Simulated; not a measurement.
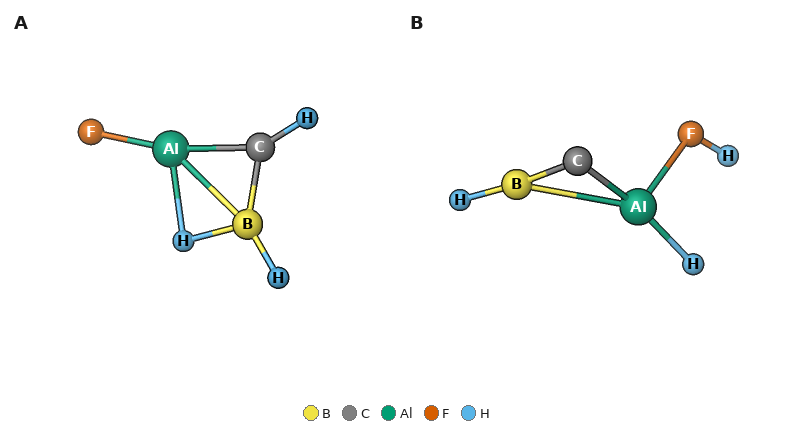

2 stationary structures of one formula. Geometries: PBE0-D4/def2-TZVP. Electronic energies: RHF-CCSD(T) (frozen core)/def2-TZVPP, without zero-point energy. No frequency run is at hand to confirm each as a minimum. Each is one conformer, not always the lowest.

Which structure is the most stable?

A is lowest (Cs); B lies 79.3 kcal/mol above it (C1).

Give E(B) − E(A) in kcal/mol at these levels too: ωB97M-V/def2-TZVPP; RHF-CCSD(T) (frozen core)/def2-TZVPP; B3LYP-D4/def2-TZVPP; PBE-D4/def2-TZVPP; PBE0-D4/def2-TZVP; r2SCAN-D4/def2-TZVPP; PBE0-D4/def2-TZVPP.

| level | E(B) − E(A) (kcal/mol) |
| --- | --- |
| ωB97M-V/def2-TZVPP | +81.2 |
| RHF-CCSD(T) (frozen core)/def2-TZVPP | +79.3 |
| B3LYP-D4/def2-TZVPP | +81.0 |
| PBE-D4/def2-TZVPP | +79.8 |
| PBE0-D4/def2-TZVP | +84.0 |
| r2SCAN-D4/def2-TZVPP | +83.1 |
| PBE0-D4/def2-TZVPP | +83.1 |

Cost: 14 timed runs behind this (inputs of 7 atoms) took 1.4 to 25 s of wall time each (median 2.9 s), on 2 threads of Arm Neoverse V2. The hosts were shared, and the program was a development build.
